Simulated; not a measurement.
# Si(111) ending in Br: the two faces of one slab

A Si(111) slab of 6 atomic planes whose upper face ends in Br on 50 % of the surface atoms and hydrogen on the rest, and whose lower face ends in hydrogen (a = 3.840 Å in the plane for the 1 × 1 cell; the run's own cell, to which the k-points belong, is 2 × 2). Each panel weighs the states by their share in the outer region on that side and the vacuum beyond, unfolded onto the zone of the 1 × 1 surface cell. Taken from a PBE calculation by the program (a plane-wave cutoff of 420 eV and 3 × 3 × 1 k-points). Zero is the highest filled state on the path.

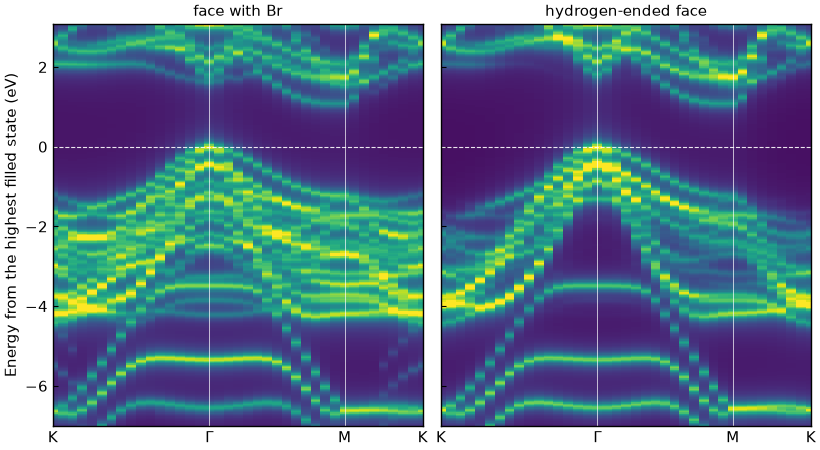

Some levels keep to one side. These, for example, have over 60 % of the weight in the outer layers of one face and under 10 % in those of the other:

| held by | point | energy (eV) | share there (%) | share at the other face (%) |
| --- | --- | --- | --- | --- |
| face with Br | Γ | −2.47 | 97 | 0 |
| face with Br | Γ | −1.62 | 91 | 0 |
| face with Br | Γ | −1.16 | 74 | 1 |
| hydrogen-ended face | K | −3.97 | 77 | 4 |

The region with Br holds one atomic plane of Si and that of the other face two, so Si's own bands carry less weight in the former. For comparison, half of the levels shown have more than 24 % of their weight in the outer layers with Br and more than 23 % in those of the other face. In so thin a slab bulk bands appear as separate lines too, which reach both faces. For this picture levels are drawn 160 meV wide (full width at half height); bright means much weight. Each panel has its own colour scale. Spin–orbit coupling is left out.

Run time: 78 s on 4 threads of AMD EPYC 9B45 (Zen 5), shared host (SCF, states at listed k-points and DOS, PBE, Si12H3Br, 32 atoms, k-mesh 3×3×1, cutoff 420 eV).
